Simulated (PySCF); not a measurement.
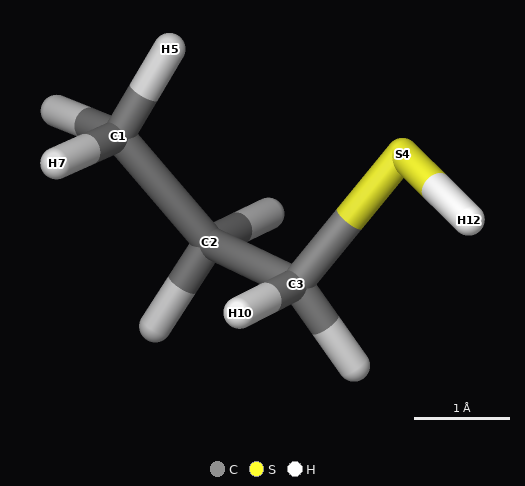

Figure 1. The input geometry (stick view, seen at a tilt; atoms are numbered from 1 in the order of the input).

# Run report: C3H8S, NMR shielding calculation

The run: NMR shielding calculation of C3H8S, SMILES CCCS. Method and program: GIAO wB97X-D/pcSseg-1 NMR shielding, non-relativistic, IEF-PCM chloroform (PySCF 2.14.0).

The geometry comes from this level: PBE0-D3(BJ)/def2-SVP. Figures and captions count atoms from 1; the log counts them from 0 in places.

The program's output:
```
coarse grid: 9848 points
cycle   1  E = -517.2084248620  dE =  2.225e-01  |g| = 2.378e-01  |ddm| = 2.824e+00
cycle   2  E = -517.2223172859  dE = -1.389e-02  |g| = 1.535e-01  |ddm| = 4.231e-01
cycle   3  E = -517.2277423354  dE = -5.425e-03  |g| = 2.542e-02  |ddm| = 1.473e-01
cycle   4  E = -517.2279107972  dE = -1.685e-04  |g| = 7.760e-03  |ddm| = 3.145e-02
cycle   5  E = -517.2279280598  dE = -1.726e-05  |g| = 2.552e-03  |ddm| = 1.126e-02
cycle   6  E = -517.2279299512  dE = -1.891e-06  |g| = 5.955e-04  |ddm| = 3.844e-03
final grid: 88352 points
cycle   7  E = -517.2567917522  dE = -1.260e-04  |g| = 3.424e-03  |ddm| = 3.124e-02
cycle   8  E = -517.2567941227  dE = -2.371e-06  |g| = 1.617e-03  |ddm| = 5.846e-03
cycle   9  E = -517.2567945414  dE = -4.187e-07  |g| = 4.523e-04  |ddm| = 1.803e-03
cycle  10  E = -517.2567946070  dE = -6.557e-08  |g| = 1.702e-04  |ddm| = 7.920e-04
cycle  11  E = -517.2567946149  dE = -7.910e-09  |g| = 2.683e-05  |ddm| = 2.292e-04
cycle  12  E = -517.2567946152  dE = -3.084e-10  |g| = 9.232e-06  |ddm| = 7.501e-05
```

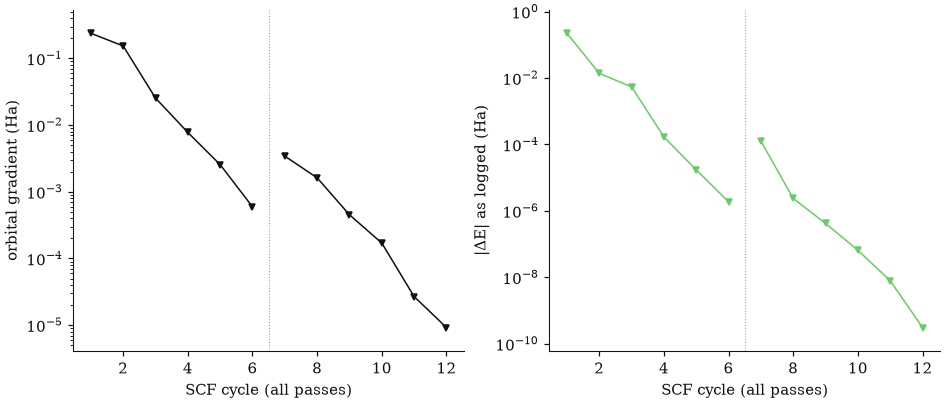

Figure 2. Convergence of the self-consistent field: orbital gradient and size of the energy change against the SCF cycle. The dotted line marks the change from a coarse to the final integration grid. The first 6 cycles use a coarse grid, the final grid takes over at cycle 7, and the field converges after 12 cycles in all.

```
converged SCF energy = -517.2567946152

GIAO shielding tensors (ppm)
atom      isotropic    diamagn.    paramagn.     s11        s22        s33       span
  0 C      170.910     247.155     -76.245    157.799    170.511    184.420     26.620
  1 C      160.357     246.253     -85.896    153.364    156.783    170.923     17.559
  2 C      153.961     249.504     -95.543    137.248    160.374    164.261     27.013
  3 S      629.258    1055.955    -426.697    482.491    544.515    860.767    378.275
  4 H       30.127      29.637       0.491     24.803     30.847     34.731      9.928
  5 H       30.294      28.487       1.807     25.774     27.446     37.661     11.887
  6 H       30.686      29.786       0.900     26.713     28.279     37.067     10.355
  7 H       29.714      30.057      -0.343     24.317     28.213     36.611     12.295
  8 H       30.081      30.140      -0.059     25.562     28.928     35.753     10.190
  9 H       28.940      31.046      -2.106     23.662     27.950     35.209     11.547
 10 H       28.656      30.192      -1.536     22.268     28.080     35.621     13.353
 11 H       29.375      28.906       0.469     21.704     26.366     40.054     18.350
```

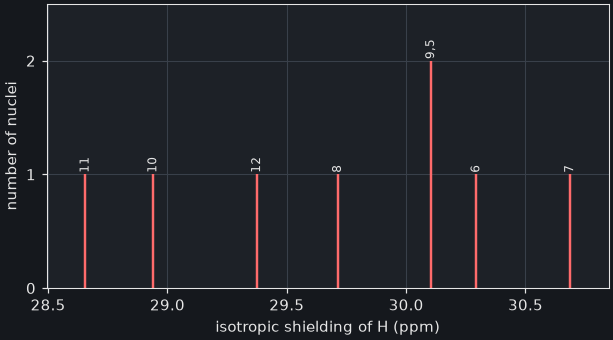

Figure 3. Isotropic shieldings of the hydrogen nuclei in this fixed geometry, labelled by atom number; shielding grows to the right, so chemical shift grows to the left. The least shielded is H11 (28.7 ppm), the most shielded H7 (30.7 ppm).

This output came from the following input.

Input file:
```
{"job": {"xc": "wB97X-D", "basis": "pcSseg-1", "solvent": "chloroform", "kind": "nmr", "pop": false}, "charge": 0, "multiplicity": 1}
C     -1.123562     0.852677     0.410156
C     -0.665070    -0.240498    -0.542528
C      0.739682    -0.760840    -0.273030
S      1.970584     0.564970    -0.538109
H     -0.473092     1.738881     0.351958
H     -2.150228     1.174284     0.179367
H     -1.108087     0.501947     1.454632
H     -1.354392    -1.100018    -0.481134
H     -0.718682     0.119187    -1.584574
H      0.817310    -1.127559     0.763348
H      0.967008    -1.597402    -0.950563
H      3.063610    -0.191454    -0.303363
```

The first line tells a small driver script what to run in PySCF; the rest is the geometry in Å.

Command:
```bash
OMP_NUM_THREADS=1 python <driver script> task.json out
```

Summary:

```csv
quantity,value
outcome,converged
total energy,−517.256795 hartree
HOMO,−8.70 eV
LUMO,2.50 eV
dipole moment,2.14 D
"isotropic shielding, C",154.0 to 170.9 ppm
"isotropic shielding, S",629.3 ppm
"isotropic shielding, H",28.7 to 30.7 ppm
hardware,"1 CPU thread, shared host"
wall time,8.1 s
peak memory,0.62 GiB
```

Hardware: one thread of Arm Neoverse V1. The machine was shared with other jobs.
